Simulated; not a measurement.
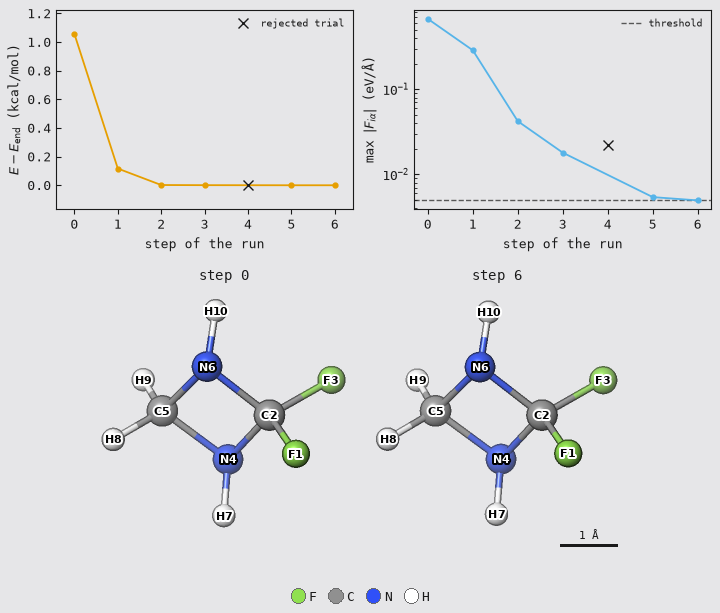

First and last geometry of a relaxation of C$_{2}$H$_{4}$F$_{2}$N$_{2}$, with the history of the run. Style: ball-and-stick. Shown at a tilt.

The start comes from PBE-D4/def2-SVP.

The calculation used an electronic-structure code, RKS PBE0-D4/def2-TZVP. Settings: force threshold 0.005 eV/Å; at most 150 steps.

Read the history and describe the run.

It converged. The atom that moves furthest after the best rigid fit is H7 (0.027 Å). Largest moves by element: H 0.027 Å, F 0.023 Å, C 0.009 Å, N 0.008 Å. Among the contacts that change: C5–H8 1.114 → 1.093 Å, C2–F3 1.371 → 1.354 Å, N4–H7 1.026 → 1.011 Å, C2–N4 1.434 → 1.424 Å. Over 5 accepted moves (6 points after the start) the energy falls by 1.06 kcal/mol. Largest force component: 0.67 eV/Å at the start, 0.0049 eV/Å at the end. The line search rejected the trial step at point 4 of the run, counted from 0. The run took roughly 50 core-seconds on a shared host.
